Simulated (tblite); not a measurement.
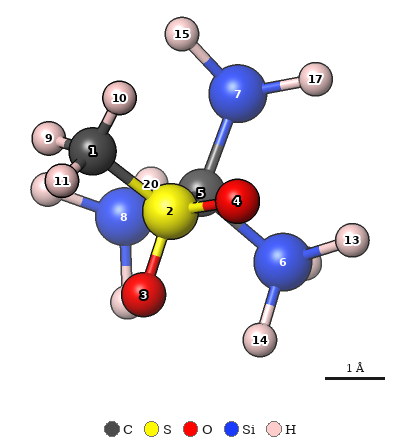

Figure 1. The input geometry (ball-and-stick view, seen at a tilt; atoms are numbered from 1 in the order of the input).

C$_{2}$H$_{12}$O$_{2}$SSi$_{3}$: geometry relaxation (part 1 of 2)

- system: C$_{2}$H$_{12}$O$_{2}$SSi$_{3}$
- method: GFN2-xTB geometry optimisation, gas phase (tblite 0.8.0)

It belongs to a series of runs on one base structure; here: H on C replaced by SO2CH3.

## What the program printed
```
step      E/eV     max force
  0    -732.87165    4.735
  1    -733.21965    1.187
  2    -733.26571    0.432
  3    -733.30359    0.467
  4    -733.33260    0.607
  5    -733.36515    0.543
  6    -733.38810    0.433
  7    -733.40636    0.297
  8    -733.42211    0.320
  9    -733.43746    0.288
 10    -733.45054    0.226
 11    -733.45986    0.266
 12    -733.46765    0.254
 13    -733.47702    0.199
 14    -733.48735    0.226
 15    -733.49700    0.261
 16    -733.50534    0.284
 17    -733.51247    0.211
 18    -733.51804    0.163
 19    -733.52251    0.138
 20    -733.52645    0.164
 21    -733.53014    0.151
 22    -733.53394    0.148
 23    -733.53807    0.158
 24    -733.54218    0.146
 25    -733.54551    0.123
 26    -733.54772    0.120
 27    -733.54926    0.100
 28    -733.55079    0.099
 29    -733.55248    0.117
 30    -733.55380    0.091
 31    -733.55456    0.061
 32    -733.55507    0.055
 33    -733.55571    0.066
 34    -733.55668    0.085
 35    -733.55794    0.116
 36    -733.55926    0.102
 37    -733.56055    0.097
 38    -733.56216    0.102
 39    -733.56458    0.137
 40    -733.56800    0.160
 41    -733.57170    0.140
 42    -733.57461    0.103
 43    -733.57669    0.090
 44    -733.57845    0.089
 45    -733.58017    0.109
 46    -733.58189    0.101
 47    -733.58345    0.093
 48    -733.58467    0.080
 49    -733.58560    0.060
 50    -733.58655    0.072
 51    -733.58772    0.124
 52    -733.58931    0.148
 53    -733.59132    0.122
 54    -733.59333    0.101
 55    -733.59439    0.108
 56    -733.59588    0.106
 57    -733.59756    0.125
 58    -733.59923    0.095
 59    -733.60037    0.067
 60    -733.60126    0.066
 61    -733.60221    0.111
 62    -733.60355    0.107
 63    -733.60555    0.091
 64    -733.60646    0.067
 65    -733.60728    0.076
 66    -733.60849    0.108
 67    -733.61007    0.121
 68    -733.61151    0.101
 69    -733.61234    0.046
 70    -733.61267    0.040
 71    -733.61285    0.039
 72    -733.61303    0.039
 73    -733.61347    0.041
 74    -733.61377    0.054
 75    -733.61435    0.061
 76    -733.61485    0.046
 77    -733.61526    0.042
 78    -733.61555    0.037
 79    -733.61582    0.039
 80    -733.61614    0.049
 81    -733.61657    0.058
 82    -733.61704    0.070
 83    -733.61749    0.058
 84    -733.61786    0.036
 85    -733.61816    0.036
 86    -733.61841    0.040
 87    -733.61864    0.048
 88    -733.61884    0.037
 89    -733.61901    0.033
 90    -733.61916    0.027
 91    -733.61931    0.033
 92    -733.61948    0.037
 93    -733.61963    0.029
 94    -733.61974    0.027
 95    -733.61982    0.021
 96    -733.61990    0.018
 97    -733.62000    0.020
 98    -733.62011    0.021
 99    -733.62017    0.019
100    -733.62021    0.017
101    -733.62026    0.016
102    -733.62033    0.020
103    -733.62043    0.022
104    -733.62052    0.016
105    -733.62056    0.010
```

## Trajectory as extended XYZ (Å, eV, eV/Å), 11 of the 106 frames kept, from step=0 to step=105
```
20
Properties=species:S:1:pos:R:3:forces:R:3 step=0 energy=-732.87165
C     2.4229   -0.7879    0.1846    1.4730  -0.6680   0.8590
S     1.3016    0.4601   -0.4012    0.1730   3.6150  -3.0530
O     1.3969    0.5155   -1.9022   -0.2640  -0.8530   2.6360
O     1.6955    1.7788    0.1709   -0.6060  -2.3440  -0.1180
C    -0.3875    0.1392   -0.0056    0.1000  -0.3440  -0.0680
Si   -1.3748    1.5690   -0.7145    0.4300   1.5760  -0.7220
Si   -0.7563    0.0410    1.7955   -0.3440   0.0290   1.5320
Si   -1.0294   -1.3855   -0.8705   -0.4200  -0.0680  -1.1750
H     2.0444   -1.8199    0.1223   -0.0600   0.6560   0.1360
H     2.7087   -0.4921    1.2227   -0.3940  -0.4300  -0.7530
H     3.3540   -0.7419   -0.4213   -0.7400   0.1400   0.2440
H    -2.8168    1.3189   -0.6833    0.0300  -0.1780   0.0540
H    -1.1040    2.8055    0.0555   -0.1050  -0.2910  -0.0390
H    -0.8934    1.8362   -2.0871   -0.2930  -0.1540   0.2900
H     0.1271   -0.9169    2.4861    0.0300   0.0790  -0.0640
H    -2.1457   -0.4933    1.9006    0.3590   0.1480   0.0400
H    -0.7675    1.3441    2.4773    0.1580  -0.1720  -0.0640
H    -1.3408   -0.9623   -2.2595    0.1700  -0.3750   0.2300
H    -0.1103   -2.5080   -0.8238    0.1350  -0.2170   0.0650
H    -2.3297   -1.6898   -0.2494    0.1670  -0.1480  -0.0300
20
Properties=species:S:1:pos:R:3:forces:R:3 step=10 energy=-733.45054
C     2.4149   -0.7758    0.2130   -0.1260   0.0360   0.0060
S     1.2384    0.4743   -0.4129    0.0750   0.1720  -0.0720
O     1.3424    0.4193   -1.8485   -0.0170  -0.0780  -0.2110
O     1.6167    1.7149    0.2136   -0.0260   0.1670   0.1040
C    -0.4438    0.1374   -0.0052   -0.1280  -0.0110   0.0610
Si   -1.2991    1.6845   -0.7435   -0.0710   0.0080   0.0000
Si   -0.7316    0.0526    1.8625   -0.0770  -0.0620   0.1610
Si   -1.0232   -1.3804   -0.9785   -0.0470  -0.1350  -0.0470
H     1.9651   -1.7543    0.1261    0.0630  -0.0810   0.0430
H     2.6675   -0.5206    1.2326   -0.0280  -0.0680   0.0580
H     3.2874   -0.6864   -0.4272   -0.0870  -0.0540   0.0530
H    -2.7234    1.3149   -0.6849   -0.0370   0.0710   0.0100
H    -1.0909    2.8668    0.0975    0.0760  -0.0790  -0.1170
H    -0.9438    1.8596   -2.1498    0.0340   0.0770   0.1100
H     0.1792   -0.9087    2.5114    0.0040   0.0990  -0.0880
H    -2.1056   -0.4694    1.9814    0.1150   0.0560   0.0770
H    -0.6802    1.3567    2.5284    0.1210  -0.0850  -0.0510
H    -1.2982   -1.0846   -2.3818    0.0950  -0.0460   0.0220
H    -0.1077   -2.5181   -0.8311    0.0970   0.0420  -0.0360
H    -2.2691   -1.7720   -0.3060   -0.0360  -0.0290  -0.0830
20
Properties=species:S:1:pos:R:3:forces:R:3 step=21 energy=-733.53014
C     2.3364   -0.7727    0.2499   -0.0970   0.0460  -0.0070
S     1.1720    0.4765   -0.4157   -0.0730   0.0990  -0.0880
O     1.2954    0.3904   -1.8518   -0.0210  -0.0930   0.0300
O     1.5259    1.7392    0.1853    0.0280  -0.0350   0.0590
C    -0.5189    0.1205   -0.0088    0.0210   0.0270   0.0000
Si   -1.3313    1.7013   -0.7427    0.0280  -0.1030   0.0530
Si   -0.7014    0.0496    1.8838    0.0750   0.0280  -0.1170
Si   -1.0010   -1.4220   -1.0157    0.0540   0.0760   0.0560
H     1.9005   -1.7581    0.1561    0.0220  -0.0120  -0.0210
H     2.5750   -0.5449    1.2805   -0.0110   0.0560  -0.0260
H     3.2099   -0.6770   -0.3859    0.0070  -0.0560   0.0880
H    -2.7721    1.4021   -0.6782    0.0340   0.0670  -0.0070
H    -1.0038    2.8732    0.0628   -0.0460  -0.0100   0.0640
H    -0.9275    1.9364   -2.1235   -0.0370  -0.0580  -0.0180
H     0.2664   -0.8909    2.4671   -0.0150  -0.0500  -0.0430
H    -2.0622   -0.4354    2.1317    0.0120   0.0040   0.0250
H    -0.5100    1.3480    2.5272    0.0130   0.0000  -0.0480
H    -1.1800   -1.1760   -2.4391    0.0190   0.0680  -0.0510
H    -0.0048   -2.4881   -0.8516   -0.0020  -0.0120   0.0540
H    -2.2737   -1.8613   -0.4344   -0.0100  -0.0420  -0.0010
20
Properties=species:S:1:pos:R:3:forces:R:3 step=32 energy=-733.55507
C     2.2901   -0.7673    0.2712   -0.0140   0.0170  -0.0070
S     1.1462    0.4766   -0.4349    0.0150  -0.0310   0.0040
O     1.2700    0.3604   -1.8676    0.0090  -0.0350  -0.0150
O     1.5146    1.7398    0.1552   -0.0060  -0.0070  -0.0190
C    -0.5403    0.1194   -0.0172    0.0310   0.0260  -0.0240
Si   -1.3471    1.7033   -0.7287   -0.0140   0.0240  -0.0040
Si   -0.6618    0.0466    1.8712   -0.0070  -0.0140  -0.0130
Si   -0.9803   -1.4236   -1.0334    0.0000   0.0210  -0.0010
H     1.8672   -1.7593    0.1808   -0.0080   0.0300   0.0240
H     2.4868   -0.5067    1.3031    0.0210  -0.0070  -0.0290
H     3.1925   -0.6953   -0.3259   -0.0010   0.0220   0.0500
H    -2.7975    1.4780   -0.6713   -0.0130  -0.0380   0.0210
H    -1.0119    2.8547    0.1059   -0.0060  -0.0050  -0.0160
H    -0.9525    1.9047   -2.1188   -0.0120   0.0080   0.0240
H     0.2907   -0.9387    2.4019   -0.0130  -0.0120   0.0140
H    -2.0173   -0.4073    2.1929   -0.0090   0.0150  -0.0080
H    -0.4149    1.3530    2.4757    0.0380  -0.0230   0.0100
H    -1.1041   -1.1414   -2.4584    0.0090  -0.0090   0.0200
H     0.0210   -2.4758   -0.8091   -0.0160  -0.0060  -0.0160
H    -2.2565   -1.9104   -0.4957   -0.0030   0.0240  -0.0150
20
Properties=species:S:1:pos:R:3:forces:R:3 step=42 energy=-733.57461
C     2.2701   -0.7274    0.3369    0.0210  -0.0020  -0.0450
S     1.1549    0.4691   -0.4799    0.0260  -0.0400   0.0310
O     1.2872    0.2263   -1.8970   -0.0290   0.0170   0.0160
O     1.5343    1.7743    0.0018   -0.0710  -0.0030  -0.0340
C    -0.5291    0.1312   -0.0398    0.0730   0.0530   0.0480
Si   -1.3931    1.7068   -0.6972    0.0340  -0.0220  -0.0110
Si   -0.6210    0.0166    1.8454    0.0070  -0.0230   0.0550
Si   -0.9677   -1.4032   -1.0689    0.0140   0.0440   0.0030
H     1.8419   -1.7175    0.2484    0.0120   0.0120   0.0860
H     2.4253   -0.4325    1.3676   -0.0310  -0.0280  -0.0620
H     3.2014   -0.6850   -0.2152    0.0330   0.0420   0.0010
H    -2.8316    1.4075   -0.5823    0.0560   0.0440  -0.0110
H    -1.0664    2.8727    0.1278   -0.0200  -0.0870  -0.0520
H    -1.0368    1.9141   -2.0996   -0.0300   0.0190   0.0560
H     0.2364   -1.0565    2.3724   -0.0420  -0.0440  -0.0340
H    -2.0087   -0.3117    2.1828    0.0110   0.0530   0.0060
H    -0.1938    1.2700    2.4629   -0.0230   0.0080   0.0070
H    -1.0169   -1.1085   -2.4902   -0.0470  -0.0170  -0.0660
H    -0.0178   -2.4879   -0.8052    0.0590  -0.0330   0.0180
H    -2.2736   -1.8475   -0.5734   -0.0530   0.0080  -0.0100
20
Properties=species:S:1:pos:R:3:forces:R:3 step=52 energy=-733.58931
C     2.2771   -0.6943    0.3658    0.0090  -0.0060  -0.0070
S     1.1528    0.4560   -0.5064    0.0950  -0.0480   0.0860
O     1.2737    0.1491   -1.9115   -0.0250  -0.0270  -0.0220
O     1.5188    1.7874   -0.0960   -0.0050   0.0500   0.0090
C    -0.5158    0.1198   -0.0347    0.0350   0.0750  -0.0270
Si   -1.3936    1.6850   -0.6809   -0.0840   0.1180  -0.0290
Si   -0.5978   -0.0052    1.8493   -0.0640  -0.0080   0.0330
Si   -0.9544   -1.3895   -1.0953   -0.0530  -0.0790  -0.0320
H     1.8589   -1.6916    0.3119    0.0300   0.0130   0.0050
H     2.3975   -0.3699    1.3920   -0.0100   0.0280  -0.0360
H     3.2268   -0.6597   -0.1559   -0.0170   0.0290  -0.0150
H    -2.8291    1.3839   -0.5410    0.0430   0.0130  -0.0160
H    -1.0836    2.8559    0.1401    0.0250  -0.0640  -0.0110
H    -1.0893    1.9336   -2.0893    0.0200  -0.0370   0.0640
H     0.1624   -1.1664    2.3370   -0.0220  -0.0060  -0.0070
H    -2.0067   -0.2017    2.1979   -0.0010   0.0170   0.0110
H    -0.0828    1.2113    2.4772    0.0270  -0.0300  -0.0060
H    -1.0121   -1.1217   -2.5227    0.0070   0.0150  -0.0350
H    -0.0189   -2.4811   -0.8028    0.0240  -0.0150   0.0020
H    -2.2891   -1.7902   -0.6376   -0.0340  -0.0380   0.0330
```

The GFN2-xTB geometry optimisation behind this (20 atoms in its input) needed 2 s of wall time on one thread of Arm Neoverse N1, with a peak memory of 0.18 GiB. The host was shared with other jobs, which can slow a run.
